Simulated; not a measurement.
# A YN/CaO heterostructure: alignment and tunnelling, part 2 of 6

Wanted: offsets, T(E) and decay with thickness for YN/CaO. The lead is YN rock salt(001) and the layer set into it CaO rock salt(001), on a common net of side 3.415 Å (-1.6 % and +0.0 % against typed lattice constants near PBE's). Layer spacings come from each crystal relaxed along the normal on that net, and the joins take the mean spacing. The first steps treat the bulk crystals alone. r2SCAN has lattice constants of its own, so the true strain differs.

r2SCAN DFT, plane waves, PAW files (the session's first sound run).

So far. Step 3 (Band edges, strain -0.0001, crystal CaO rock salt(001)): The searched edges give 4.16 eV, as on the mesh.

## Step 4: Relaxing along the normal, strain -0.0164, crystal YN rock salt(001)

System of this step: YN. The structure is tetragonal, space group I4/mmm (No. 139). The conventional cell has a = 3.415 Å, b = 3.415 Å, c = 4.966 Å, α = 90.00°, β = 90.00°, γ = 90.00°. Nearest to N lie 6 Y at 2.41 to 2.48 Å. Nearest to Y lie 6 N at 2.41 to 2.48 Å. Farther neighbours and most contacts between anions are not listed.

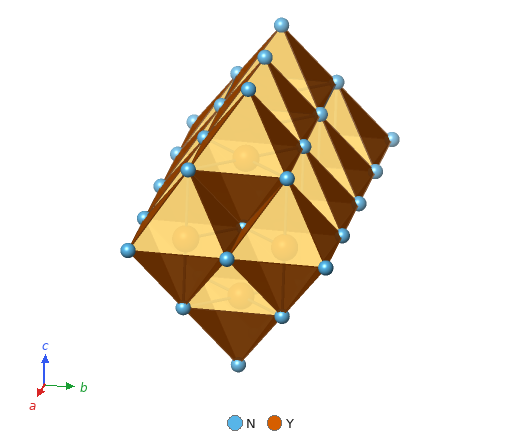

The cell of this step (nitrogen blue, yttrium orange). 3×1×1 cells are drawn. Some periodic images of atoms are drawn too.

The crystal is held to the common net and relaxed along the normal.

input.yaml

```yaml
crystal:
  lattice:
    - [3.415, 0.0, 0.0]
    - [0.0, 3.415, 0.0]
    - [0.0, 0.0, 4.9663224791]
  atoms:
    - { symbol: "N", position: [0.0, 0.0, 0.0] }
    - { symbol: "Y", position: [0.5, 0.5, 0.0] }
    - { symbol: "N", position: [0.5, 0.5, 0.5] }
    - { symbol: "Y", position: [0.0, 0.0, 0.5] }
kpoints:
  mp_grid: { grid: [8, 8, 6] }
scf:
  occupations: { method: fixed }
  max_iter: 120
hamiltonian:
  xc: r2scan
output: {}
relax:
  f_tol: 0.01
  max_steps: 40
  cell: { fix: [a, b, angles] }
```

The run is started by

```
dft run input.yaml --threads 4 --pin off --max-ram 10240MiB --backend cpu --events-out ev --progress --plain --runs-dir out
```

Numbers of over 12 decimals in the logs are rounded to 6 here.

What it wrote:

```text
[...]
Crystal: 4 atoms, lattice volume = 57.918 Å³
Basis set: ecut = 500 eV, 1459 PW (Γ), exchange–correlation on 100×100×160 points (64 copies of the dense FFT grid, shifted against one another)
Bands: 20, of which v1, the nominal top of the filled ones, is band 16 counted from 1 (15 counted from 0)
Symmetry: 32 space group operations
[...]
k-points: 60 of 384
[...]
SCF iter   1: F=—  HF=-8496.812159 eV  |F-HF|=—  |Δ(HF+E_count)|=         —  Δρ=1.13e-2  dr2=1.05e-1  dr2_τ=1.85e-1  ethr=1.77e-3  ⟨swp⟩=4.2  Hψ=4750  notcnv=0  defer=92
[...]
SCF iter   7: F=-8496.923206 eV  HF=-8496.923206 eV  |F-HF|=1.25e-8  |Δ(HF+E_count)|=   4.83e-8  Δρ=4.91e-6  dr2=1.89e-8  dr2_τ=1.34e-9  ethr=8.42e-11  ⟨swp⟩=4.0  Hψ=3748  notcnv=0
SCF 1 converged in 7 iterations: F = -8496.923206 eV  dr2 = 1.89e-8
[...]
relax step   1: F+E_penalty+E_count = -8496.92320625 eV  Δ(F+E_penalty+E_count) = +0.000e0 eV  max|allowed force component| = 7.876e-30 eV/Å  Δτ_max = 0.0000 Å  P = +2.550 GPa  Ω = 57.918 Å³  fix = [a, b, alpha, beta, gamma]  reactions: a +4.939, b +4.939 GPa  (7 SCF iters, dr2 threshold 1.00e-7 eV, accepted)
Crystal: 4 atoms, lattice volume = 57.275 Å³
Basis set: ecut = 500 eV, 1449 PW (Γ), exchange–correlation on 100×100×160 points (64 copies of the dense FFT grid, shifted against one another)
[...]
SCF iter   5: F=-8496.925474 eV  HF=-8496.925474 eV  |F-HF|=6.03e-8  |Δ(HF+E_count)|=   3.25e-7  Δρ=2.78e-5  dr2=1.69e-7  dr2_τ=2.69e-8  ethr=1.25e-9  ⟨swp⟩=3.0  Hψ=4667  notcnv=0
SCF 2 converged in 5 iterations: F = -8496.925474 eV  dr2 = 1.69e-7
relax step   2: F+E_penalty+E_count = -8496.92547415 eV  Δ(F+E_penalty+E_count) = -2.268e-3 eV  max|allowed force component| = 8.135e-31 eV/Å  Δτ_max = 0.0000 Å  P = +4.412 GPa  Ω = 57.275 Å³  energy of the carried Pulay correction = +2.773e-4 eV  fix = [a, b, alpha, beta, gamma]  reactions: a +5.959, b +5.959 GPa  (5 SCF iters, dr2 threshold 4.00e-7 eV, accepted)
Crystal: 4 atoms, lattice volume = 57.514 Å³
Basis set: ecut = 500 eV, 1457 PW (Γ), exchange–correlation on 100×100×160 points (64 copies of the dense FFT grid, shifted against one another)
[...]
SCF iter   5: F=-8496.926302 eV  HF=-8496.926302 eV  |F-HF|=6.47e-9  |Δ(HF+E_count)|=   3.81e-8  Δρ=1.04e-5  dr2=2.28e-8  dr2_τ=3.33e-9  ethr=1.25e-9  ⟨swp⟩=4.0  Hψ=3726  notcnv=0
SCF 3 converged in 5 iterations: F = -8496.926302 eV  dr2 = 2.28e-8
relax step   3: F+E_penalty+E_count = -8496.92630204 eV  Δ(F+E_penalty+E_count) = -8.279e-4 eV  max|allowed force component| = 9.811e-30 eV/Å  Δτ_max = 0.0000 Å  P = +3.696 GPa  Ω = 57.514 Å³  energy of the carried Pulay correction = +1.738e-4 eV  fix = [a, b, alpha, beta, gamma]  reactions: a +5.574, b +5.574 GPa  (5 SCF iters, dr2 threshold 4.00e-7 eV, accepted)
[...]
relax step   4: F+E_penalty+E_count = -8496.92630845 eV  Δ(F+E_penalty+E_count) = -6.406e-6 eV  max|allowed force component| = 5.916e-30 eV/Å  Δτ_max = 0.0000 Å  P = +3.727 GPa  Ω = 57.504 Å³  energy of the carried Pulay correction = +1.782e-4 eV  fix = [a, b, alpha, beta, gamma]  reactions: a +5.590, b +5.590 GPa  (4 SCF iters, dr2 threshold 8.88e-9 eV, accepted)
Basis set: ecut = 500 eV, 1457 PW (Γ), exchange–correlation on 100×100×144 points (64 copies of the dense FFT grid, shifted against one another)
[...]
SCF iter   4: F=-8496.926131 eV  HF=-8496.926131 eV  |F-HF|=7.64e-11  |Δ(HF+E_count)|=  7.33e-10  Δρ=4.60e-7  dr2=2.51e-11  dr2_τ=2.12e-11  ethr=1.00e-12  ⟨swp⟩=3.1  Hψ=4970  notcnv=0
SCF 5 converged in 4 iterations: F = -8496.926131 eV  dr2 = 2.51e-11
relax step   5: F+E_penalty+E_count = -8496.92613065 eV  Δ(F+E_penalty+E_count) = +1.778e-4 eV  max|allowed force component| = 2.588e-30 eV/Å  Δτ_max = 0.0000 Å  P = +3.726 GPa  Ω = 57.504 Å³  fix = [a, b, alpha, beta, gamma]  reactions: a +5.590, b +5.590 GPa  stress off target by 1.15e-3 GPa on what of the cell is left free  SCF on the basis re-selected at this cell (its energy is not comparable with the rows above)  (4 SCF iters)
[...]
SCF converged after 4 iterations
Free energy (F): -8496.926131 eV
[...]
Internal energy: -8496.926131 eV  (E = F + TS)
E sigma→0 (E₀):  -8496.926131 eV
Fermi energy:    12.093777 eV
[...]
--- Stress (GPa, compression-positive) ---
        5.590301      -0.000000       0.000000
       -0.000000       5.590301       0.000000
        0.000000       0.000000      -0.001153
  P = ⅓ Tr σ = 3.7265 GPa (37.265 kbar)
--- Relaxed structure (4 steps of the walk, 4 accepted, 1 SCFs on fresh bases) ---
[...]
cell:  # Å, volume = 57.5039 Å³
    - [3.415, 0, 0.0]
    - [0, 3.415, 0.0]
    - [0.0, 0.0, 4.930781]
  atoms:
    - { symbol: N, position: [0, 0, 0.0] }
    - { symbol: Y, position: [0.5, 0.5, 0.0] }
    - { symbol: N, position: [0.5, 0.5, 0.500000] }
    - { symbol: Y, position: [0, 0, 0.500000] }
```

The job ended after 9.6 s (4 threads of Arm Neoverse V2, shared host; peak memory 0.57 GiB).

The steps of the relaxation:

```
step  energy less that of the first step (eV)  largest force component (eV/Å)  pressure (GPa)  volume (Å³)
   1                                   0.0000                          0.0000            2.55        57.92
   2                                  -0.0023                          0.0000            4.41        57.27
   3                                  -0.0031                          0.0000            3.70        57.51
   4                                  -0.0031                          0.0000            3.73        57.50
  5*                                  -0.0029                          0.0000            3.73        57.50
```

Relaxation steps marked * repeat the geometry before them on a plane-wave basis chosen anew for their cell, so energy and pressure can jump there.

Forces are held to the 32 operations that the run works with; a distortion that breaks them can't arise in this run.

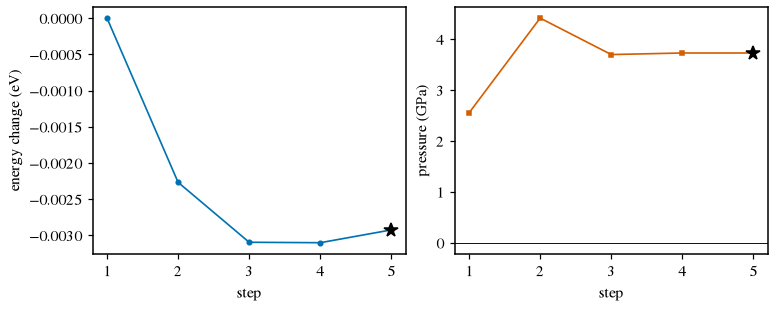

Energy and pressure along the relaxation. Stars mark steps on a basis chosen anew.

```
conventional cell, symmetrised  before  after  change
                         a (Å)   3.415  3.415  +0.0 %
                         b (Å)   3.415  3.415  +0.0 %
                         c (Å)   4.966  4.931  -0.7 %
              volume (Å³/atom)   14.48  14.38  -0.7 %
```

Final coordinates:

```cif
data_structure
_symmetry_space_group_name_H-M 'P 1'
_symmetry_Int_Tables_number 1
_cell_length_a 3.4150
_cell_length_b 3.4150
_cell_length_c 4.9308
_cell_angle_alpha 90.000
_cell_angle_beta 90.000
_cell_angle_gamma 90.000
_cell_volume 57.50
loop_
_atom_site_label
_atom_site_type_symbol
_atom_site_fract_x
_atom_site_fract_y
_atom_site_fract_z
_atom_site_occupancy
N1 N 0.00000 0.00000 0.00000 1
Y2 Y 0.50000 0.50000 0.00000 1
N3 N 0.50000 0.50000 0.50000 1
Y4 Y 0.00000 0.00000 0.50000 1
```

This step gave:

| Item | Value |
| --- | --- |
| free energy | -8496.9261 eV |
| Fermi energy | 12.09 eV |
| pressure | 3.726 GPa |

## Step 5: Band edges, strain -0.0164, crystal YN rock salt(001)

The band edges of the next crystal.

input.yaml, as its differences from that of step 4:

```diff
@@ -4,3 +4,3 @@
     - [0.0, 3.415, 0.0]
-    - [0.0, 0.0, 4.9663224791]
+    - [0.0, 0.0, 4.9307812284]
   atoms:
@@ -12,2 +12,3 @@
   mp_grid: { grid: [8, 8, 6] }
+  band_path: { path: [VBM, CBM], npoints: 24 }
 scf:
@@ -17,6 +18,7 @@
   xc: r2scan
-output: {}
-relax:
-  f_tol: 0.01
-  max_steps: 40
-  cell: { fix: [a, b, angles] }
+output:
+  eigenvalues: true
+checkpoint:
+  write: YN.run
+  compress: false
+  write_wavefunctions: false
```

What it wrote:

```text
[...]
Crystal: 4 atoms, lattice volume = 57.504 Å³
Basis set: ecut = 500 eV, 1457 PW (Γ), exchange–correlation on 100×100×144 points (64 copies of the dense FFT grid, shifted against one another)
Bands: 20, of which v1, the nominal top of the filled ones, is band 16 counted from 1 (15 counted from 0)
Symmetry: 32 space group operations
[...]
k-points: 60 of 384
[...]
SCF iter   1: F=—  HF=-8496.812568 eV  |F-HF|=—  |Δ(HF+E_count)|=         —  Δρ=1.13e-2  dr2=1.05e-1  dr2_τ=1.88e-1  ethr=1.77e-3  ⟨swp⟩=4.3  Hψ=4700  notcnv=0  defer=95
[...]
SCF iter   7: F=-8496.926131 eV  HF=-8496.926131 eV  |F-HF|=1.02e-8  |Δ(HF+E_count)|=   3.71e-8  Δρ=4.50e-6  dr2=1.59e-8  dr2_τ=1.39e-9  ethr=2.52e-10  ⟨swp⟩=2.0  Hψ=2413  notcnv=0
SCF 1 converged in 7 iterations: F = -8496.926131 eV  dr2 = 1.59e-8
[...]
SCF converged after 7 iterations
Free energy (F): -8496.926131 eV
[...]
Internal energy: -8496.926131 eV  (E = F + TS)
E sigma→0 (E₀):  -8496.926131 eV
Fermi energy:    12.093712 eV
[...]
--- Band table (eV; the first three rows and the last of 60) ---
  k-point 0: bands = [... 12 lower, 11.7275, 12.0009, 12.0937, 12.0937, 12.6502, 15.5259, 15.7131, 15.7131]
  k-point 1: bands = [... 12 lower, 11.6949, 11.6949, 11.9691, 11.9691, 12.7840, 15.2238, 16.1321, 16.1321]
  k-point 2: bands = [... 12 lower, 11.6363, 11.6363, 11.7560, 11.7560, 13.1752, 14.5340, 17.1715, 17.1715]
  k-point 59: bands = [... 12 lower, 10.6289, 10.6289, 10.6289, 10.6289, 16.3935, 16.3935, 16.3935, 16.3935]
```

Run time: 4.7 s. Hardware: 4 threads; peak memory 0.51 GiB; 17 s of CPU time.

Numbers from this step:

```
gap on the k-mesh   : 0.4964 eV
gap on path         : 0.4964 eV, by band count; negative where bands overlap
edge places on path : 0, 1.301 1/A along the path
```

Electronic bands along the path, in eV, zero at the Fermi level (highest filled level under fixed occupations); v1 is the highest filled band, c1 the lowest empty one:

```
point     v4     v3     v2     v1    c1    c2    c3    c4
  VBM  -0.37  -0.09   0.00   0.00  0.56  3.43  3.62  3.62
  CBM  -0.49  -0.49  -0.38  -0.38  0.50  0.50  7.34  7.34
```

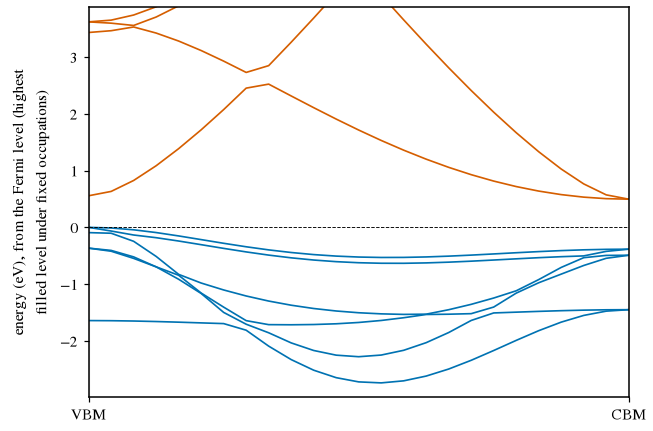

Electronic bands along the path; lines of filled and empty bands in two colours.

The searched edges give 0.496 eV, as on the mesh.

[end of part 2 of 6]

[Logs are printed without paths, hosts, clocks, repeated set-up lines and the standing remarks that a program may print on its own settings, such as how far it seeks lower states.]

[Hosts, paths, dates, database ids (printed as entryN), source tags and the programs' standing remarks are cut or masked in the printed files.]
